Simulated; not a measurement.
Consider CH7Cl2NSi.

```xyz
12

Si    0.0594   -0.4910   -1.3272
Cl    1.5098   -2.1286    0.9068
H    -0.8913   -1.5702   -1.0351
H     1.3263   -0.8279   -1.9884
Cl   -0.9119    0.9068   -2.4887
H     1.0053   -0.6048    0.7092
N     0.4394    0.3468    0.2203
C    -0.6966    0.7496    1.0621
H     1.0983    1.1095    0.0931
H    -1.2591   -0.1467    1.3267
H    -1.3521    1.4501    0.5415
H    -0.3272    1.2063    1.9799
```

A transition-state structure; geometry: PBE0-D4/def2-TZVP.

Computed with RKS PBE0-D4/def2-TZVPP.

Question: What will maps of the electron density and electron localisation function show?

Answer: Si–N (1.80 Å): ρ is about 1 e/Å³ halfway; the ELF peaks at about 0.95 between the atoms: a shared but strongly polarised pair.
Si–Cl (2.06 Å): ρ at the midpoint is about 0.9 e/Å³; the ELF peaks at about 0.85 between the atoms: a polar covalent bond.

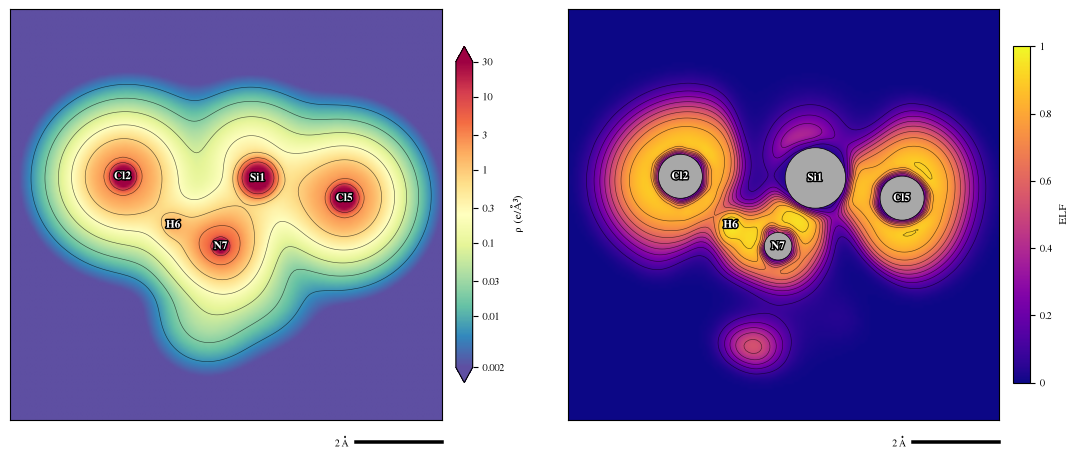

Computed electron density and electron localisation function on the plane of atoms Si1, N7 and H6, in this order. Grey discs cover the atomic cores in the ELF map. 

Cost: the PBE0-D4/def2-TZVPP run behind this (12 atoms in its input) took 2.7 s of wall time on 8 threads of Arm Neoverse V2. The command was `dft run in.yaml --threads 8 --pin off --events-out ev --progress --plain --max-ram 19148MiB`. The host was shared with other jobs. The program was a development build.
